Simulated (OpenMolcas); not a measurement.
# CH2BCl2F (SMILES FB(Cl)CCl), step by step

Wanted: the energy (HF/ANO-R0), then the energy (CASSCF(2,2)/ANO-R1), then the energy along one coordinate (CASPT2(2,2)/ANO-R1), then the energy along one coordinate (SC-NEVPT2(2,2)/ANO-R1), then an energy scan (MC-PDFT[tPBE](2,2)/ANO-R1) of CH2BCl2F. 

The results are computed with OpenMolcas 26.06.

### 1 The system as given

CH2BCl2F has 7 atoms, charge 0, and is taken as a singlet. SMILES: `FB(Cl)CCl`. Geometry: relaxed at PBE0-D4/def2-TZVP. This is one conformer, not always the lowest.

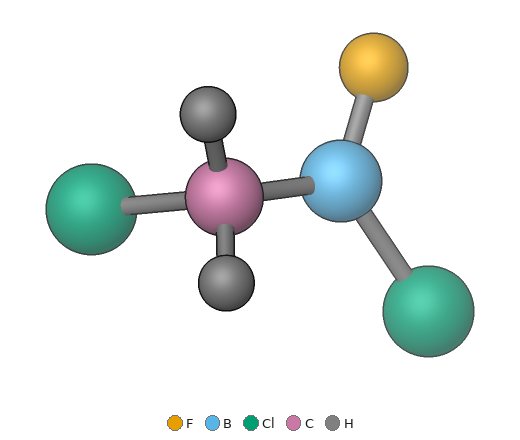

Viewed from a chosen angle; fluorine amber, boron blue, chlorine teal, carbon pink, hydrogen grey.

### 2 The energy at HF/ANO-R0 (sfX2C) (run 1)

Contents of input.xyz:

```xyz
7

F      1.449400    -0.768200     1.018700
B      0.354900    -0.746900     0.290100
Cl    -0.248500    -2.263700    -0.333500
C     -0.356700     0.616100    -0.021200
Cl     0.484700     1.203800    -1.493400
H     -0.209600     1.364300     0.756900
H     -1.413000     0.526600    -0.263300
```

Contents of step1.input:

```
>>> EXPORT MOLCAS_PRINT=2

&gateway
  coord = input.xyz
  basis = ANO-R0
  group = NoSym

&seward

&scf
  prorbitals = 0

&localisation
  occupied
  freeze
  pipek-mezey

&localisation
  fileorb = $Project.LocOrb
  virtual
  pipek-mezey
```

Command:

```
$ export MOLCAS_MEM=1860
$ pymolcas step1.input > step1.log
```

Output:

```text
--- Start Module: gateway ---
[...]
--- Stop Module: gateway /rc=_RC_ALL_IS_WELL_ ---
[...]
      Basis functions           35
[...]
       Convergence after  11 Iterations
[...]
::    Total SCF energy                              -1084.7903709993
[...]
      Total spin, S                                     0.0000000000
[...]
      Total electronic charge=   56.000000
      Total            charge=   -0.000000
[...]
      Dipole Moment (debye):
      Origin of the operator (angstrom)=    0.2965   -0.4439   -0.3606
                   X= -3.7734E-01               Y=  5.2663E-01               Z=  8.4051E-01           Total=  1.0612E+00
      Quadrupole Moment (debye*angstrom):
[...]
--- Start Module: localisation ---
[...]
--- Stop Module: localisation /rc=_RC_ALL_IS_WELL_ ---
--- Start Module: localisation ---
[...]
--- Stop Module: localisation /rc=_RC_ALL_IS_WELL_ ---
[...]
```

It took 2.3 s on 1 thread of Intel Xeon 6975P-C (Granite Rapids), shared host; peak memory 0.38 GiB.

### 3 A single-point energy at CASSCF(2,2)/ANO-R1 (sfX2C, RICD fitting) (run 2)

input.xyz is that of step 2.

Contents of step2.inp:

```
&gateway
  coord=input.xyz
  basis=ANO-R0
  group=NoSym

&seward

&rasscf
  fileorb=$CurrDir/step1.LocOrb
  alter=2
  1 20 28
  1 29 35
  spin=1
  nactel=2 0 0
  inactive=27
  ras2=2
  orblisting=Nothing
>>> COPY $Project.RunFile RUNFIL1
>>> COPY $Project.RasOrb INPORB

&gateway
  coord=input.xyz
  basis=ANO-R1
  group=NoSym
  ricd

&seward
>>> COPY $Project.RunFile RUNFIL2

&expbas

&rasscf
  fileorb=$Project.ExpOrb
  spin=1
  nactel=2 0 0
  inactive=27
  ras2=2
  orblisting=Nothing
```

Command:

```
$ export MOLCAS_MEM=1860
$ pymolcas step2.inp > step2.log
```

Output:

```text
--- Start Module: gateway ---
[...]
--- Stop Module: gateway /rc=_RC_ALL_IS_WELL_ ---
[...]
      Basis functions           35
[...]
      Number of active orbitals                  2
[...]
      Spin quantum number                      0.0
[...]
      Active orbitals                            2
[...]
      Number of CSFs                             3
[...]
      Number of root(s) required                 1
[...]
      Convergence after 11 iterations
[...]
      printout of CI-coefficients larger than  0.05 for root  1
      energy=   -1084.800505
      conf/sym  11     Coeff  Weight
             1  20   0.99677 0.99356
             3  02  -0.08026 0.00644
      Natural orbitals and occupation numbers for root  1
      sym 1:   1.987115   0.012885
      ************************************************************************************************************************
      *                                                    Final results                                                     *
[...]
::    RASSCF root number  1 Total energy:  -1084.80050511
[...]
      Basis functions           88
[...]
--- Start Module: expbas ---
[...]
--- Stop Module: expbas /rc=_RC_ALL_IS_WELL_ ---
--- Start Module: rasscf ---
[...]
      Convergence after 13 iterations
[...]
      Natural orbitals and occupation numbers for root  1
      sym 1:   1.986691   0.013309
      ************************************************************************************************************************
      *                                                    Final results                                                     *
[...]
::    RASSCF root number  1 Total energy:  -1085.29877592
[...]
      Total electronic charge=   56.000000
      Total            charge=   -0.000000
[...]
      Dipole Moment (debye):
      Origin of the operator (angstrom)=    0.2965   -0.4439   -0.3606
                   X= -1.5939E+00               Y=  6.3140E-01               Z=  1.0852E+00           Total=  2.0290E+00
      Quadrupole Moment (debye*angstrom):
[...]
--- Stop Module: rasscf /rc=_RC_ALL_IS_WELL_ ---
[...]
```

Wall time 7.5 s (1 thread of Intel Xeon 6975P-C (Granite Rapids), shared host); peak memory 0.38 GiB.

### 4 An energy scan at CASPT2(2,2)/ANO-R1 (sfX2C, RICD fitting, ipea shift 0.25 Eh, pt2 variant SS) (run 3)

Contents of step3.inp:

```
* CH2BCl2F CASPT2
>>> COPY $CurrDir/step2.RasOrb $Project.RasOrb
>>> ForEach K in (1, 2, 3, 4, 5, 6, 7, 8, 9)
&GATEWAY
Coord = $CurrDir/point$K.xyz
Basis = ANO-R1
Group = NoSym
RICD
&SEWARD
&RASSCF
FileOrb = $Project.RasOrb
Spin = 1
Nactel = 2 0 0
Inactive = 27
Ras2 = 2
OrbListing = Nothing
&CASPT2
Imaginary = 0.2
Frozen = 13
>>> EndDo
```

Command:

```
$ export MOLCAS_MEM=1860
$ pymolcas step3.inp > step3.log
```

Output:

```text
[...]
      Basis functions           88
[...]
      Number of active orbitals                  2
[...]
      Spin quantum number                      0.0
[...]
      Active orbitals                            2
[...]
      Number of CSFs                             3
[...]
      Number of root(s) required                 1
[...]
      Convergence after 13 iterations
[...]
      Natural orbitals and occupation numbers for root  1
      sym 1:   1.992018   0.007982
      ************************************************************************************************************************
      *                                                    Final results                                                     *
[...]
::    RASSCF root number  1 Total energy:  -1085.27714906
[...]
::    CASPT2 Root  1     Total energy:  -1085.96121369
[...]
      Convergence after 11 iterations
[...]
      Natural orbitals and occupation numbers for root  1
      sym 1:   1.986680   0.013320
      ************************************************************************************************************************
      *                                                    Final results                                                     *
[...]
      Convergence after 11 iterations
[...]
      Natural orbitals and occupation numbers for root  1
      sym 1:   1.768122   0.231878
      ************************************************************************************************************************
      *                                                    Final results                                                     *
[...]
      Convergence after 10 iterations
[...]
      Natural orbitals and occupation numbers for root  1
      sym 1:   1.525373   0.474627
      ************************************************************************************************************************
      *                                                    Final results                                                     *
[...]
      Convergence after 10 iterations
[...]
      Natural orbitals and occupation numbers for root  1
      sym 1:   1.245863   0.754137
      ************************************************************************************************************************
      *                                                    Final results                                                     *
[...]
::    RASSCF root number  1 Total energy:  -1085.14698621
[...]
::    CASPT2 Root  1     Total energy:  -1085.80972848
[...]
      Convergence after 10 iterations
[...]
::    RASSCF root number  1 Total energy:  -1085.14454655
[...]
::    CASPT2 Root  1     Total energy:  -1085.80568804
[...]
```

Wall time 49 s (1 thread of Intel Xeon 6975P-C (Granite Rapids), shared host); peak memory 0.089 GiB.

The scan, from its lowest point:

| C4–B2 (Å) | energy (kJ/mol) |
| --- | --- |
| 1.412 | 47.5 |
| 1.569 | 0.0 |
| 1.726 | 19.5 |
| 1.961 | 97.5 |
| 2.275 | 215.8 |
| 2.667 | 330.8 |
| 3.138 | 408.1 |
| 3.765 | 445.2 |
| 4.706 | 455.8 |

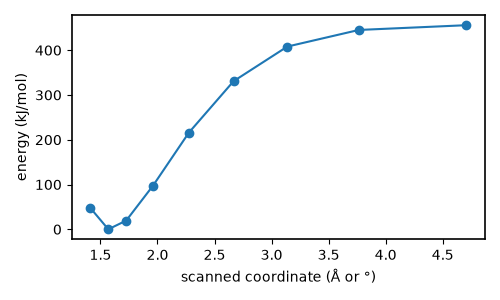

Energy along the scan.

### 5 The energy along one coordinate at SC-NEVPT2(2,2)/ANO-R1 (sfX2C, RICD fitting, pt2 variant SC-NEVPT2) (run 4)

Contents of step4.input:

```
* CH2BCl2F NEVPT2
>>> COPY $CurrDir/step2.RasOrb $Project.RasOrb
>>> ForEach K in (1, 2, 3, 4, 5, 6, 7, 8, 9)
&GATEWAY
Coord = $CurrDir/point$K.xyz
Basis = ANO-R1
Group = NoSym
RICD
&SEWARD
&RASSCF
FileOrb = $Project.RasOrb
Spin = 1
Nactel = 2 0 0
Inactive = 27
Ras2 = 2
OrbListing = Nothing
&CASPT2
SC-NEVPT2
Frozen = 13
>>> EndDo
```

Command:

```
$ export MOLCAS_MEM=1860
$ pymolcas step4.input > step4.log
```

Output:

```text
[...]
      Basis functions           88
[...]
      Number of active orbitals                  2
[...]
      Spin quantum number                      0.0
[...]
      Active orbitals                            2
[...]
      Number of CSFs                             3
[...]
      Number of root(s) required                 1
[...]
      Convergence after 13 iterations
[...]
      printout of CI-coefficients larger than  0.05 for root  1
      energy=   -1085.277149
      conf/sym  11     Coeff  Weight
             1  20   0.99800 0.99601
             3  02  -0.06317 0.00399
      Natural orbitals and occupation numbers for root  1
      sym 1:   1.992018   0.007982
      ************************************************************************************************************************
      *                                                    Final results                                                     *
[...]
::    RASSCF root number  1 Total energy:  -1085.27714906
[...]
      E2 (Variational):          -0.6781825282
[...]
::    SC-NEVPT2 Root  1     Total energy:  -1085.95528689
[...]
      Convergence after 11 iterations
[...]
      Natural orbitals and occupation numbers for root  1
      sym 1:   1.986680   0.013320
      ************************************************************************************************************************
      *                                                    Final results                                                     *
[...]
      Convergence after 11 iterations
[...]
      Natural orbitals and occupation numbers for root  1
      sym 1:   1.768122   0.231878
      ************************************************************************************************************************
      *                                                    Final results                                                     *
[...]
      Convergence after 10 iterations
[...]
      Natural orbitals and occupation numbers for root  1
      sym 1:   1.525373   0.474627
      ************************************************************************************************************************
      *                                                    Final results                                                     *
[...]
      Convergence after 10 iterations
[...]
::    RASSCF root number  1 Total energy:  -1085.14698621
[...]
::    SC-NEVPT2 Root  1     Total energy:  -1085.80442803
[...]
      Convergence after 10 iterations
[...]
::    RASSCF root number  1 Total energy:  -1085.14454655
[...]
      E2 (Variational):          -0.6559817064
[...]
      Reference weight:           0.81598
[...]
::    SC-NEVPT2 Root  1     Total energy:  -1085.80052825
[...]
```

Run time: 48 s. Hardware: 1 thread of Intel Xeon 6975P-C (Granite Rapids), shared host; peak memory 0.088 GiB.

The scan, from its lowest point:

| C4–B2 (Å) | energy (kJ/mol) |
| --- | --- |
| 1.412 | 50.0 |
| 1.569 | 0.0 |
| 1.726 | 17.6 |
| 1.961 | 93.9 |
| 2.275 | 212.1 |
| 2.667 | 329.8 |
| 3.138 | 409.4 |
| 3.765 | 446.0 |
| 4.706 | 456.3 |

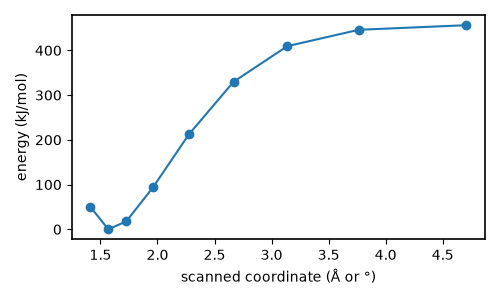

Energy along the scan.

### 6 An energy scan at MC-PDFT[tPBE](2,2)/ANO-R1 (sfX2C, RICD fitting) (run 5)

Contents of step5.inp:

```
>>> COPY $CurrDir/step2.RasOrb $Project.RasOrb
>>> ForEach K in (1, 2, 3, 4, 5, 6, 7, 8, 9)

&GATEWAY
  Coord = $CurrDir/point$K.xyz
  Basis = ANO-R1
  Group = NoSym
  RICD

&SEWARD

&RASSCF
  FileOrb = $Project.RasOrb
  Spin = 1
  Nactel = 2 0 0
  Inactive = 27
  Ras2 = 2
  OrbListing = Nothing

&MCPDFT
  KSDFT = T:PBE
>>> EndDo
```

Command:

```
$ export MOLCAS_MEM=1860
$ pymolcas step5.inp > step5.log
```

Output:

```text
--- Start Module: gateway ---
[...]
      Basis functions           88
[...]
      Number of active orbitals                  2
[...]
      Spin quantum number                      0.0
[...]
      Active orbitals                            2
[...]
      Number of CSFs                             3
[...]
      Number of root(s) required                 1
[...]
      Convergence after 13 iterations
[...]
      printout of CI-coefficients larger than  0.05 for root  1
      energy=   -1085.277149
      conf/sym  11     Coeff  Weight
             1  20   0.99800 0.99601
             3  02  -0.06317 0.00399
      Natural orbitals and occupation numbers for root  1
      sym 1:   1.992018   0.007982
      ************************************************************************************************************************
      *                                                    Final results                                                     *
[...]
::    RASSCF root number  1 Total energy:  -1085.27714906
[...]
::    MCPDFT root number  1 Total energy:  -1086.92771020
[...]
      Convergence after 11 iterations
[...]
      Natural orbitals and occupation numbers for root  1
      sym 1:   1.986680   0.013320
      ************************************************************************************************************************
      *                                                    Final results                                                     *
[...]
      Convergence after 11 iterations
[...]
      Natural orbitals and occupation numbers for root  1
      sym 1:   1.768122   0.231878
      ************************************************************************************************************************
      *                                                    Final results                                                     *
[...]
      Convergence after 10 iterations
[...]
      Natural orbitals and occupation numbers for root  1
      sym 1:   1.525373   0.474627
      ************************************************************************************************************************
      *                                                    Final results                                                     *
[...]
      Convergence after 10 iterations
[...]
::    RASSCF root number  1 Total energy:  -1085.14698621
[...]
::    MCPDFT root number  1 Total energy:  -1086.76618940
[...]
      Convergence after 10 iterations
[...]
::    RASSCF root number  1 Total energy:  -1085.14454655
[...]
      Total electronic charge=   56.000000
      Total            charge=   -0.000000
[...]
::    MCPDFT root number  1 Total energy:  -1086.76281777
[...]
```

It took 51 s on 1 thread of Intel Xeon 6975P-C (Granite Rapids), shared host; peak memory 0.089 GiB.

The scan, from its lowest point:

| C4–B2 (Å) | energy (kJ/mol) |
| --- | --- |
| 1.412 | 43.9 |
| 1.569 | 0.0 |
| 1.726 | 20.2 |
| 1.961 | 97.6 |
| 2.275 | 216.8 |
| 2.667 | 339.3 |
| 3.138 | 427.2 |
| 3.765 | 468.0 |
| 4.706 | 476.8 |

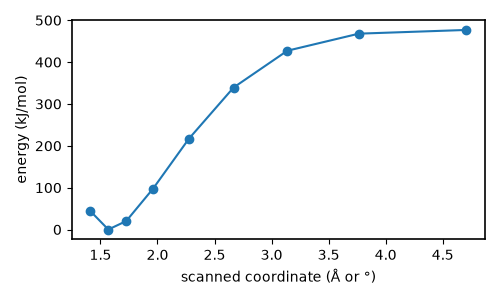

Energy along the scan.

### 7 Outcome

| quantity | value |
| --- | --- |
| run 1, HF/ANO-R0: total energy | -1084.79037 Eh |
| run 1, HF/ANO-R0: dipole moment | 1.06 D |
| run 1, HF/ANO-R0: HOMO energy | -11.36 eV |
| run 1, HF/ANO-R0: LUMO energy | 3.11 eV |
| run 1, HF/ANO-R0: HOMO–LUMO gap | 14.47 eV |
| run 2, CASSCF(2,2)/ANO-R1: total energy | -1085.29878 Eh |
| run 2, CASSCF(2,2)/ANO-R1: dipole moment (CASSCF density) | 2.03 D |
| run 3, CASPT2(2,2)/ANO-R1: lowest energy of the scan | -1085.97931 Eh |
| run 4, SC-NEVPT2(2,2)/ANO-R1: lowest energy of the scan | -1085.97432 Eh |
| run 5, MC-PDFT[tPBE](2,2)/ANO-R1: lowest energy of the scan | -1086.94444 Eh |
